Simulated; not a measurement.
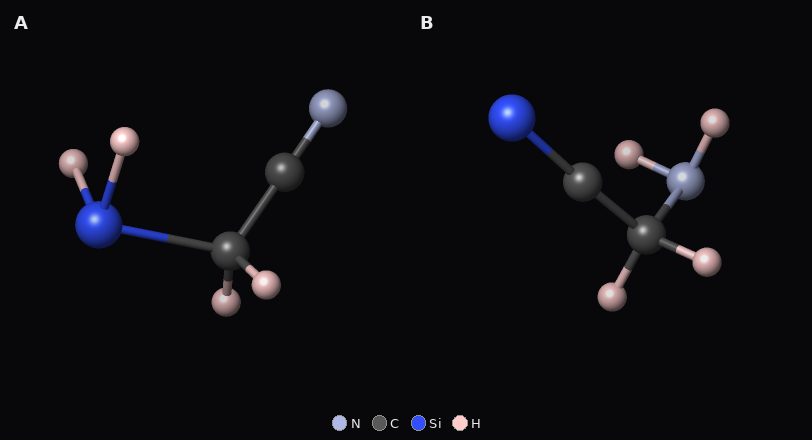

2 stationary structures of one formula. Charge −1, singlet. Geometries: PBE0-D4/def2-TZVPD. Electronic energies: RHF-CCSD(T) (frozen core)/def2-TZVPPD, without zero-point energy. No frequency run is at hand to confirm each as a minimum. Each is one conformer, not always the lowest.

**Which is lowest in energy, and by how much?**

A is lowest (Cs); B lies 1.525 eV above it (Cs).

Give E(B) − E(A) in eV at these levels too: ωB97M-V/def2-TZVPPD; B3LYP-D4/def2-TZVPPD; PBE0-D4/def2-TZVPD; PBE-D4/def2-TZVPPD; RHF-CCSD(T) (frozen core)/def2-TZVPPD; r2SCAN-D4/def2-TZVPPD; PBE0-D4/def2-TZVPPD.

```csv
level,E(B) − E(A) (eV)
ωB97M-V/def2-TZVPPD,+1.674
B3LYP-D4/def2-TZVPPD,+1.672
PBE0-D4/def2-TZVPD,+1.580
PBE-D4/def2-TZVPPD,+1.472
RHF-CCSD(T) (frozen core)/def2-TZVPPD,+1.525
r2SCAN-D4/def2-TZVPPD,+1.554
PBE0-D4/def2-TZVPPD,+1.547
```

Run times: 14 timed runs behind this (inputs of 8 atoms) took 2.5 to 83 s of wall time each (median 5.1 s), on 2 threads of AMD EPYC 7B13. The hosts were shared, and the program was a development build.
